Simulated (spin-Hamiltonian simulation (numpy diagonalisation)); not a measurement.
# EPR spectrum of Cr⁵⁺

A spin Hamiltonian for Cr⁵⁺, solved numerically at 9.5 GHz and averaged over a powder, gives this EPR spectrum. It is a simulation with set parameters, not a fit to a sample.

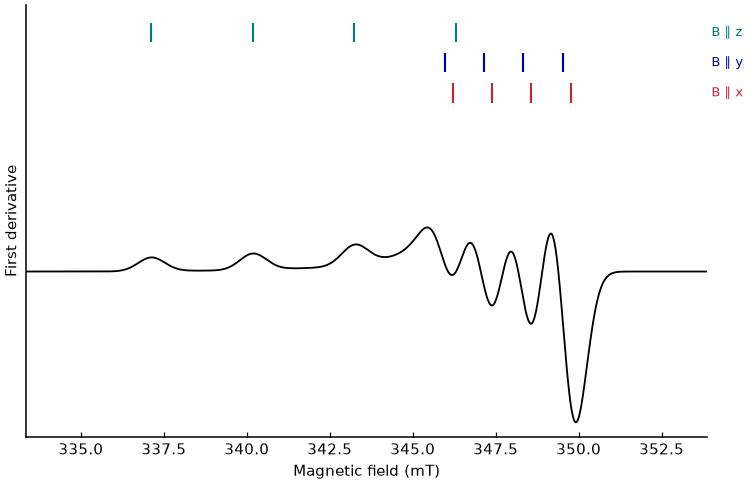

Parameters: spin S = 1/2; g = 1.9504, 1.9518 and 1.9863 along x, y and z; A⊥(⁵³Cr) = 32.4 MHz and A∥(⁵³Cr) = 85.3 MHz (enriched in ⁵³Cr); line width 0.8 mT from peak to peak.

The marks above the curve show where single crystallites absorb with the field along the named axis, the nucleus included. The ⁵³Cr nucleus (spin 3/2) splits the signal into four. The widest comb belongs to crystallites whose z axis lies along the field: 337.1 to 346.3 mT in steps of 3.07 mT, which is |A| = 85.3 MHz at g = 1.986.
